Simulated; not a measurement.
# Molecular dynamics of HfN₃H₇BrCl (part 1 of 3)

System: HfN₃H₇BrCl.
Method: RKS PBE/def2-SVP.

It belongs to a series of runs on one base structure; here: dynamics from the highest image of the converged band.

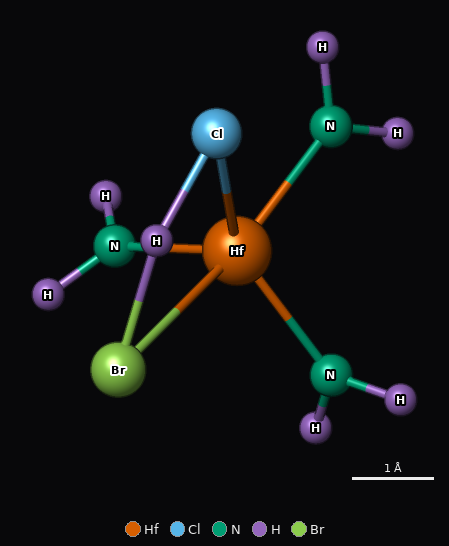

Fig. 1: The starting structure (ball-and-stick view, seen at a tilt). Sticks mark near contacts. Bond lengths as drawn: Br–H 1.75 Å, Br–Hf 2.87 Å, Cl–H 1.54 Å, Cl–Hf 2.70 Å, Hf–N 2.02 to 2.04 Å and H–N 1.02 to 1.03 Å.

Input
```yaml
crystal:
  periodic: [false, false, false]
  atoms:
    - { symbol: Hf, position_ang: [-0.393618, -0.042274, 0.051663] }
    - { symbol: Cl, position_ang: [0.285347, 0.360328, 2.634185] }
    - { symbol: "N", position_ang: [1.621338, -0.056488, -0.264624] }
    - { symbol: H, position_ang: [2.109611, -0.639023, -0.953235] }
    - { symbol: H, position_ang: [2.324755, 0.467103, 0.27106] }
    - { symbol: "N", position_ang: [-0.972149, 1.568858, -1.028726] }
    - { symbol: H, position_ang: [-1.937361, 1.9221, -1.017122] }
    - { symbol: H, position_ang: [-0.397849, 2.175861, -1.621438] }
    - { symbol: "N", position_ang: [-0.905336, -1.655446, -1.072796] }
    - { symbol: H, position_ang: [-0.751872, -2.637025, -0.808513] }
    - { symbol: H, position_ang: [-1.422927, -1.643159, -1.958299] }
    - { symbol: Br, position_ang: [-2.741654, -0.063819, 1.695576] }
    - { symbol: H, position_ang: [-1.246784, 0.242984, 2.545167] }
basis:
  gaussian: { orbitals: def2-SVP }
hamiltonian:
  xc: pbe
md:
  timestep: 0.5
  n_steps: 200
  ensemble: nve
  temperature: 300.0
  initial_velocities: maxwell_boltzmann
  seed: 10097
```

Run on 4 threads of Arm Neoverse V2, 24 GiB of memory available, shared host.

Command:
```bash
dft run input.yaml --threads 4 --pin off --max-ram 5120MiB --backend cpu --events-out ev --progress --plain --runs-dir out
```

The program's output
```
Engine: dft, aarch64-unknown-linux-gnu
Functional definition: PBE
  parameter kappa = 0.804
  parameter beta = 0.06672455060314922
  exchange = pbe_x(kappa = kappa, mu = beta*pi^2/3)
  correlation = pbe_c(beta = beta)
1776 factors; their error is unknown
mean field evaluation 1: about -88403.3876 eV, gradient 1.1e2 eV
mean field evaluation 2: about -88203.2093 eV, gradient 2.8e2 eV
mean field evaluation 4: about -88427.2793 eV, gradient 2.5e1 eV
mean field evaluation 8: about -88429.1152 eV, gradient 5.4e-1 eV
mean field evaluation 16: about -88428.9615 eV, gradient 2.4e-3 eV
mean field -88428.96146650 eV, -3249.7043945909 hartree, gradient 4.2e-5 eV, S^2 0.000000; 0 other end points of the search recorded, 0 dependent functions left out
the calculation of the forces begins
reference -88428.96155507 eV, -3249.7043978457 hartree; 46, 46 occupied and 113, 113 virtual orbitals, 1776 factors
md step     0: t =     0.00 fs  T =   300.0 K  F+E_penalty+E_count = -88428.96146650 eV  E_kin = 0.426558 eV  conserved = -88428.53490850 eV  (31 SCF iters)
these checks for a lower state are left out or cut short: starts, cluster_reference, orbital_swaps, neighbouring_geometries, increment
1776 factors; their error is unknown
mean field -88428.95419784 eV, -3249.7041274726 hartree, gradient 2.3e-5 eV, S^2 0.000000; 0 other end points of the search recorded, 0 dependent functions left out
the calculation of the forces begins
reference -88428.95428640 eV, -3249.7041307271 hartree; 46, 46 occupied and 113, 113 virtual orbitals, 1776 factors
md step     1: t =     0.50 fs  T =   295.0 K  F+E_penalty+E_count = -88428.95419784 eV  E_kin = 0.419452 eV  conserved = -88428.53474567 eV  (32 SCF iters)
[... from here on the SCF iterations and repeated set-up lines of each step are left out, up to the last step ...]
md step     2: t =     1.00 fs  T =   282.2 K  F+E_penalty+E_count = -88428.93552936 eV  E_kin = 0.401185 eV  conserved = -88428.53434401 eV  (31 SCF iters)
md step     3: t =     1.50 fs  T =   265.7 K  F+E_penalty+E_count = -88428.91168099 eV  E_kin = 0.377804 eV  conserved = -88428.53387659 eV  (31 SCF iters)
md step     4: t =     2.00 fs  T =   250.6 K  F+E_penalty+E_count = -88428.88990653 eV  E_kin = 0.356364 eV  conserved = -88428.53354246 eV  (31 SCF iters)
md step     5: t =     2.50 fs  T =   240.5 K  F+E_penalty+E_count = -88428.87541966 eV  E_kin = 0.341947 eV  conserved = -88428.53347283 eV  (31 SCF iters)
md step     6: t =     3.00 fs  T =   236.1 K  F+E_penalty+E_count = -88428.86936520 eV  E_kin = 0.335698 eV  conserved = -88428.53366713 eV  (31 SCF iters)
md step     7: t =     3.50 fs  T =   235.5 K  F+E_penalty+E_count = -88428.86878560 eV  E_kin = 0.334778 eV  conserved = -88428.53400716 eV  (31 SCF iters)
md step     8: t =     4.00 fs  T =   235.0 K  F+E_penalty+E_count = -88428.86840442 eV  E_kin = 0.334074 eV  conserved = -88428.53432996 eV  (31 SCF iters)
md step     9: t =     4.50 fs  T =   231.1 K  F+E_penalty+E_count = -88428.86314826 eV  E_kin = 0.328646 eV  conserved = -88428.53450262 eV  (31 SCF iters)
md step    10: t =     5.00 fs  T =   222.1 K  F+E_penalty+E_count = -88428.85026336 eV  E_kin = 0.315805 eV  conserved = -88428.53445842 eV  (31 SCF iters)
md step    11: t =     5.50 fs  T =   208.3 K  F+E_penalty+E_count = -88428.83040516 eV  E_kin = 0.296201 eV  conserved = -88428.53420448 eV  (31 SCF iters)
md step    12: t =     6.00 fs  T =   192.5 K  F+E_penalty+E_count = -88428.80752412 eV  E_kin = 0.273701 eV  conserved = -88428.53382288 eV  (31 SCF iters)
md step    13: t =     6.50 fs  T =   178.7 K  F+E_penalty+E_count = -88428.78754118 eV  E_kin = 0.254081 eV  conserved = -88428.53346044 eV  (32 SCF iters)
md step    14: t =     7.00 fs  T =   170.7 K  F+E_penalty+E_count = -88428.77603374 eV  E_kin = 0.242751 eV  conserved = -88428.53328267 eV  (31 SCF iters)
md step    15: t =     7.50 fs  T =   170.4 K  F+E_penalty+E_count = -88428.77569080 eV  E_kin = 0.242299 eV  conserved = -88428.53339213 eV  (31 SCF iters)
md step    16: t =     8.00 fs  T =   176.5 K  F+E_penalty+E_count = -88428.78478096 eV  E_kin = 0.251021 eV  conserved = -88428.53375975 eV  (31 SCF iters)
md step    17: t =     8.50 fs  T =   185.2 K  F+E_penalty+E_count = -88428.79762494 eV  E_kin = 0.263394 eV  conserved = -88428.53423081 eV  (31 SCF iters)
md step    18: t =     9.00 fs  T =   191.6 K  F+E_penalty+E_count = -88428.80697449 eV  E_kin = 0.272371 eV  conserved = -88428.53460356 eV  (31 SCF iters)
md step    19: t =     9.50 fs  T =   191.6 K  F+E_penalty+E_count = -88428.80712055 eV  E_kin = 0.272396 eV  conserved = -88428.53472416 eV  (54 SCF iters)
md step    20: t =    10.00 fs  T =   184.1 K  F+E_penalty+E_count = -88428.79628022 eV  E_kin = 0.261733 eV  conserved = -88428.53454755 eV  (32 SCF iters)
md step    21: t =    10.50 fs  T =   171.0 K  F+E_penalty+E_count = -88428.77728840 eV  E_kin = 0.243135 eV  conserved = -88428.53415368 eV  (31 SCF iters)
md step    22: t =    11.00 fs  T =   156.6 K  F+E_penalty+E_count = -88428.75632830 eV  E_kin = 0.222608 eV  conserved = -88428.53372075 eV  (32 SCF iters)
md step    23: t =    11.50 fs  T =   145.4 K  F+E_penalty+E_count = -88428.74015808 eV  E_kin = 0.206709 eV  conserved = -88428.53344865 eV  (32 SCF iters)
md step    24: t =    12.00 fs  T =   140.4 K  F+E_penalty+E_count = -88428.73302280 eV  E_kin = 0.199563 eV  conserved = -88428.53345972 eV  (31 SCF iters)
md step    25: t =    12.50 fs  T =   141.4 K  F+E_penalty+E_count = -88428.73477254 eV  E_kin = 0.201038 eV  conserved = -88428.53373418 eV  (31 SCF iters)
md step    26: t =    13.00 fs  T =   145.6 K  F+E_penalty+E_count = -88428.74114805 eV  E_kin = 0.207017 eV  conserved = -88428.53413113 eV  (31 SCF iters)
md step    27: t =    13.50 fs  T =   148.7 K  F+E_penalty+E_count = -88428.74593305 eV  E_kin = 0.211460 eV  conserved = -88428.53447305 eV  (32 SCF iters)
md step    28: t =    14.00 fs  T =   147.1 K  F+E_penalty+E_count = -88428.74372521 eV  E_kin = 0.209101 eV  conserved = -88428.53462459 eV  (32 SCF iters)
md step    29: t =    14.50 fs  T =   139.0 K  F+E_penalty+E_count = -88428.73210640 eV  E_kin = 0.197579 eV  conserved = -88428.53452733 eV  (32 SCF iters)
md step    30: t =    15.00 fs  T =   125.5 K  F+E_penalty+E_count = -88428.71260411 eV  E_kin = 0.178399 eV  conserved = -88428.53420465 eV  (32 SCF iters)
md step    31: t =    15.50 fs  T =   110.1 K  F+E_penalty+E_count = -88428.69030377 eV  E_kin = 0.156542 eV  conserved = -88428.53376216 eV  (33 SCF iters)
md step    32: t =    16.00 fs  T =    97.6 K  F+E_penalty+E_count = -88428.67214056 eV  E_kin = 0.138770 eV  conserved = -88428.53337023 eV  (33 SCF iters)
md step    33: t =    16.50 fs  T =    92.1 K  F+E_penalty+E_count = -88428.66420918 eV  E_kin = 0.131004 eV  conserved = -88428.53320471 eV  (33 SCF iters)
md step    34: t =    17.00 fs  T =    95.4 K  F+E_penalty+E_count = -88428.66905692 eV  E_kin = 0.135703 eV  conserved = -88428.53335367 eV  (33 SCF iters)
md step    35: t =    17.50 fs  T =   105.9 K  F+E_penalty+E_count = -88428.68436145 eV  E_kin = 0.150606 eV  conserved = -88428.53375515 eV  (33 SCF iters)
md step    36: t =    18.00 fs  T =   119.3 K  F+E_penalty+E_count = -88428.70389396 eV  E_kin = 0.169669 eV  conserved = -88428.53422495 eV  (33 SCF iters)
md step    37: t =    18.50 fs  T =   130.7 K  F+E_penalty+E_count = -88428.72035959 eV  E_kin = 0.185808 eV  conserved = -88428.53455202 eV  (32 SCF iters)
md step    38: t =    19.00 fs  T =   136.5 K  F+E_penalty+E_count = -88428.72866477 eV  E_kin = 0.194067 eV  conserved = -88428.53459814 eV  (33 SCF iters)
md step    39: t =    19.50 fs  T =   136.2 K  F+E_penalty+E_count = -88428.72807815 eV  E_kin = 0.193726 eV  conserved = -88428.53435247 eV  (31 SCF iters)
md step    40: t =    20.00 fs  T =   132.5 K  F+E_penalty+E_count = -88428.72240084 eV  E_kin = 0.188465 eV  conserved = -88428.53393575 eV  (31 SCF iters)
md step    41: t =    20.50 fs  T =   129.8 K  F+E_penalty+E_count = -88428.71808002 eV  E_kin = 0.184528 eV  conserved = -88428.53355225 eV  (31 SCF iters)
md step    42: t =    21.00 fs  T =   132.0 K  F+E_penalty+E_count = -88428.72104267 eV  E_kin = 0.187648 eV  conserved = -88428.53339428 eV  (31 SCF iters)
md step    43: t =    21.50 fs  T =   140.8 K  F+E_penalty+E_count = -88428.73374252 eV  E_kin = 0.200204 eV  conserved = -88428.53353812 eV  (31 SCF iters)
md step    44: t =    22.00 fs  T =   154.8 K  F+E_penalty+E_count = -88428.75397294 eV  E_kin = 0.220066 eV  conserved = -88428.53390714 eV  (32 SCF iters)
md step    45: t =    22.50 fs  T =   170.0 K  F+E_penalty+E_count = -88428.77600444 eV  E_kin = 0.241676 eV  conserved = -88428.53432855 eV  (32 SCF iters)
md step    46: t =    23.00 fs  T =   181.9 K  F+E_penalty+E_count = -88428.79322453 eV  E_kin = 0.258593 eV  conserved = -88428.53463178 eV  (32 SCF iters)
md step    47: t =    23.50 fs  T =   187.2 K  F+E_penalty+E_count = -88428.80082026 eV  E_kin = 0.266107 eV  conserved = -88428.53471299 eV  (31 SCF iters)
md step    48: t =    24.00 fs  T =   184.9 K  F+E_penalty+E_count = -88428.79746005 eV  E_kin = 0.262908 eV  conserved = -88428.53455203 eV  (31 SCF iters)
md step    49: t =    24.50 fs  T =   176.8 K  F+E_penalty+E_count = -88428.78564863 eV  E_kin = 0.251443 eV  conserved = -88428.53420517 eV  (31 SCF iters)
md step    50: t =    25.00 fs  T =   166.7 K  F+E_penalty+E_count = -88428.77082100 eV  E_kin = 0.237025 eV  conserved = -88428.53379572 eV  (31 SCF iters)
md step    51: t =    25.50 fs  T =   158.9 K  F+E_penalty+E_count = -88428.75936809 eV  E_kin = 0.225883 eV  conserved = -88428.53348543 eV  (33 SCF iters)
md step    52: t =    26.00 fs  T =   156.6 K  F+E_penalty+E_count = -88428.75610118 eV  E_kin = 0.222690 eV  conserved = -88428.53341075 eV  (33 SCF iters)
md step    53: t =    26.50 fs  T =   160.7 K  F+E_penalty+E_count = -88428.76216110 eV  E_kin = 0.228553 eV  conserved = -88428.53360770 eV  (54 SCF iters)
md step    54: t =    27.00 fs  T =   169.1 K  F+E_penalty+E_count = -88428.77448985 eV  E_kin = 0.240507 eV  conserved = -88428.53398286 eV  (31 SCF iters)
md step    55: t =    27.50 fs  T =   177.9 K  F+E_penalty+E_count = -88428.78727327 eV  E_kin = 0.252913 eV  conserved = -88428.53436044 eV  (31 SCF iters)
md step    56: t =    28.00 fs  T =   182.9 K  F+E_penalty+E_count = -88428.79465566 eV  E_kin = 0.260087 eV  conserved = -88428.53456890 eV  (31 SCF iters)
md step    57: t =    28.50 fs  T =   182.1 K  F+E_penalty+E_count = -88428.79341091 eV  E_kin = 0.258897 eV  conserved = -88428.53451368 eV  (31 SCF iters)
md step    58: t =    29.00 fs  T =   176.0 K  F+E_penalty+E_count = -88428.78442158 eV  E_kin = 0.250209 eV  conserved = -88428.53421283 eV  (31 SCF iters)
md step    59: t =    29.50 fs  T =   167.8 K  F+E_penalty+E_count = -88428.77238213 eV  E_kin = 0.238587 eV  conserved = -88428.53379534 eV  (31 SCF iters)
md step    60: t =    30.00 fs  T =   162.0 K  F+E_penalty+E_count = -88428.76377441 eV  E_kin = 0.230320 eV  conserved = -88428.53345437 eV  (31 SCF iters)
md step    61: t =    30.50 fs  T =   162.1 K  F+E_penalty+E_count = -88428.76387677 eV  E_kin = 0.230519 eV  conserved = -88428.53335766 eV  (32 SCF iters)
md step    62: t =    31.00 fs  T =   169.2 K  F+E_penalty+E_count = -88428.77419784 eV  E_kin = 0.240643 eV  conserved = -88428.53355514 eV  (31 SCF iters)
md step    63: t =    31.50 fs  T =   181.3 K  F+E_penalty+E_count = -88428.79170449 eV  E_kin = 0.257750 eV  conserved = -88428.53395424 eV  (31 SCF iters)
md step    64: t =    32.00 fs  T =   194.0 K  F+E_penalty+E_count = -88428.81021978 eV  E_kin = 0.275840 eV  conserved = -88428.53437984 eV  (31 SCF iters)
md step    65: t =    32.50 fs  T =   202.9 K  F+E_penalty+E_count = -88428.82311152 eV  E_kin = 0.288444 eV  conserved = -88428.53466704 eV  (31 SCF iters)
md step    66: t =    33.00 fs  T =   204.8 K  F+E_penalty+E_count = -88428.82588592 eV  E_kin = 0.291166 eV  conserved = -88428.53471995 eV  (32 SCF iters)
md step    67: t =    33.50 fs  T =   199.2 K  F+E_penalty+E_count = -88428.81773233 eV  E_kin = 0.283205 eV  conserved = -88428.53452771 eV  (31 SCF iters)
md step    68: t =    34.00 fs  T =   188.2 K  F+E_penalty+E_count = -88428.80170619 eV  E_kin = 0.267546 eV  conserved = -88428.53416049 eV  (31 SCF iters)
md step    69: t =    34.50 fs  T =   175.7 K  F+E_penalty+E_count = -88428.78358226 eV  E_kin = 0.249821 eV  conserved = -88428.53376097 eV  (31 SCF iters)
md step    70: t =    35.00 fs  T =   166.0 K  F+E_penalty+E_count = -88428.76959856 eV  E_kin = 0.236098 eV  conserved = -88428.53350094 eV  (31 SCF iters)
md step    71: t =    35.50 fs  T =   162.0 K  F+E_penalty+E_count = -88428.76377839 eV  E_kin = 0.230272 eV  conserved = -88428.53350652 eV  (31 SCF iters)
md step    72: t =    36.00 fs  T =   163.3 K  F+E_penalty+E_count = -88428.76601212 eV  E_kin = 0.232230 eV  conserved = -88428.53378226 eV  (31 SCF iters)
md step    73: t =    36.50 fs  T =   167.3 K  F+E_penalty+E_count = -88428.77200855 eV  E_kin = 0.237808 eV  conserved = -88428.53420096 eV  (31 SCF iters)
md step    74: t =    37.00 fs  T =   169.3 K  F+E_penalty+E_count = -88428.77525891 eV  E_kin = 0.240688 eV  conserved = -88428.53457058 eV  (31 SCF iters)
md step    75: t =    37.50 fs  T =   165.5 K  F+E_penalty+E_count = -88428.77002324 eV  E_kin = 0.235299 eV  conserved = -88428.53472398 eV  (31 SCF iters)
md step    76: t =    38.00 fs  T =   154.3 K  F+E_penalty+E_count = -88428.75394356 eV  E_kin = 0.219358 eV  conserved = -88428.53458522 eV  (31 SCF iters)
md step    77: t =    38.50 fs  T =   137.2 K  F+E_penalty+E_count = -88428.72923543 eV  E_kin = 0.195039 eV  conserved = -88428.53419618 eV  (32 SCF iters)
md step    78: t =    39.00 fs  T =   118.4 K  F+E_penalty+E_count = -88428.70201367 eV  E_kin = 0.168305 eV  conserved = -88428.53370848 eV  (32 SCF iters)
md step    79: t =    39.50 fs  T =   103.1 K  F+E_penalty+E_count = -88428.67989760 eV  E_kin = 0.146566 eV  conserved = -88428.53333201 eV  (32 SCF iters)
md step    80: t =    40.00 fs  T =    95.3 K  F+E_penalty+E_count = -88428.66875019 eV  E_kin = 0.135512 eV  conserved = -88428.53323807 eV  (32 SCF iters)
md step    81: t =    40.50 fs  T =    96.1 K  F+E_penalty+E_count = -88428.67005711 eV  E_kin = 0.136595 eV  conserved = -88428.53346238 eV  (32 SCF iters)
md step    82: t =    41.00 fs  T =   103.0 K  F+E_penalty+E_count = -88428.68037604 eV  E_kin = 0.146491 eV  conserved = -88428.53388539 eV  (32 SCF iters)
md step    83: t =    41.50 fs  T =   111.7 K  F+E_penalty+E_count = -88428.69314783 eV  E_kin = 0.158842 eV  conserved = -88428.53430623 eV  (33 SCF iters)
md step    84: t =    42.00 fs  T =   117.6 K  F+E_penalty+E_count = -88428.70178620 eV  E_kin = 0.167239 eV  conserved = -88428.53454733 eV  (32 SCF iters)
md step    85: t =    42.50 fs  T =   118.1 K  F+E_penalty+E_count = -88428.70246493 eV  E_kin = 0.167943 eV  conserved = -88428.53452190 eV  (33 SCF iters)
md step    86: t =    43.00 fs  T =   113.4 K  F+E_penalty+E_count = -88428.69551716 eV  E_kin = 0.161265 eV  conserved = -88428.53425214 eV  (33 SCF iters)
md step    87: t =    43.50 fs  T =   106.4 K  F+E_penalty+E_count = -88428.68510176 eV  E_kin = 0.151244 eV  conserved = -88428.53385817 eV  (31 SCF iters)
md step    88: t =    44.00 fs  T =   101.1 K  F+E_penalty+E_count = -88428.67731000 eV  E_kin = 0.143790 eV  conserved = -88428.53351987 eV  (53 SCF iters)
md step    89: t =    44.50 fs  T =   101.2 K  F+E_penalty+E_count = -88428.67735658 eV  E_kin = 0.143953 eV  conserved = -88428.53340324 eV  (32 SCF iters)
md step    90: t =    45.00 fs  T =   107.9 K  F+E_penalty+E_count = -88428.68702587 eV  E_kin = 0.153453 eV  conserved = -88428.53357313 eV  (32 SCF iters)
md step    91: t =    45.50 fs  T =   119.4 K  F+E_penalty+E_count = -88428.70367346 eV  E_kin = 0.169717 eV  conserved = -88428.53395663 eV  (32 SCF iters)
md step    92: t =    46.00 fs  T =   131.5 K  F+E_penalty+E_count = -88428.72133190 eV  E_kin = 0.186945 eV  conserved = -88428.53438647 eV  (32 SCF iters)
md step    93: t =    46.50 fs  T =   139.7 K  F+E_penalty+E_count = -88428.73328061 eV  E_kin = 0.198592 eV  conserved = -88428.53468879 eV  (32 SCF iters)
md step    94: t =    47.00 fs  T =   140.7 K  F+E_penalty+E_count = -88428.73477061 eV  E_kin = 0.200020 eV  conserved = -88428.53475019 eV  (31 SCF iters)
md step    95: t =    47.50 fs  T =   133.8 K  F+E_penalty+E_count = -88428.72482793 eV  E_kin = 0.190280 eV  conserved = -88428.53454801 eV  (31 SCF iters)
md step    96: t =    48.00 fs  T =   121.3 K  F+E_penalty+E_count = -88428.70663381 eV  E_kin = 0.172483 eV  conserved = -88428.53415045 eV  (31 SCF iters)
md step    97: t =    48.50 fs  T =   107.4 K  F+E_penalty+E_count = -88428.68642358 eV  E_kin = 0.152719 eV  conserved = -88428.53370501 eV  (31 SCF iters)
md step    98: t =    49.00 fs  T =    96.9 K  F+E_penalty+E_count = -88428.67114716 eV  E_kin = 0.137753 eV  conserved = -88428.53339418 eV  (32 SCF iters)
md step    99: t =    49.50 fs  T =    93.0 K  F+E_penalty+E_count = -88428.66563426 eV  E_kin = 0.132281 eV  conserved = -88428.53335359 eV  (32 SCF iters)
md step   100: t =    50.00 fs  T =    96.3 K  F+E_penalty+E_count = -88428.67051450 eV  E_kin = 0.136918 eV  conserved = -88428.53359662 eV  (32 SCF iters)
md step   101: t =    50.50 fs  T =   104.1 K  F+E_penalty+E_count = -88428.68203013 eV  E_kin = 0.148030 eV  conserved = -88428.53400027 eV  (32 SCF iters)
md step   102: t =    51.00 fs  T =   112.2 K  F+E_penalty+E_count = -88428.69392027 eV  E_kin = 0.159548 eV  conserved = -88428.53437249 eV  (31 SCF iters)
md step   103: t =    51.50 fs  T =   116.6 K  F+E_penalty+E_count = -88428.70038197 eV  E_kin = 0.165834 eV  conserved = -88428.53454825 eV  (31 SCF iters)
md step   104: t =    52.00 fs  T =   115.5 K  F+E_penalty+E_count = -88428.69865969 eV  E_kin = 0.164205 eV  conserved = -88428.53445429 eV  (31 SCF iters)
md step   105: t =    52.50 fs  T =   109.8 K  F+E_penalty+E_count = -88428.69020603 eV  E_kin = 0.156075 eV  conserved = -88428.53413144 eV  (31 SCF iters)
```

The PBE/def2-SVP dynamics run behind this (13 atoms in its input) took 8.7 min (wall time) on 4 threads of Arm Neoverse V2. The machine was shared, and the program was a development build.
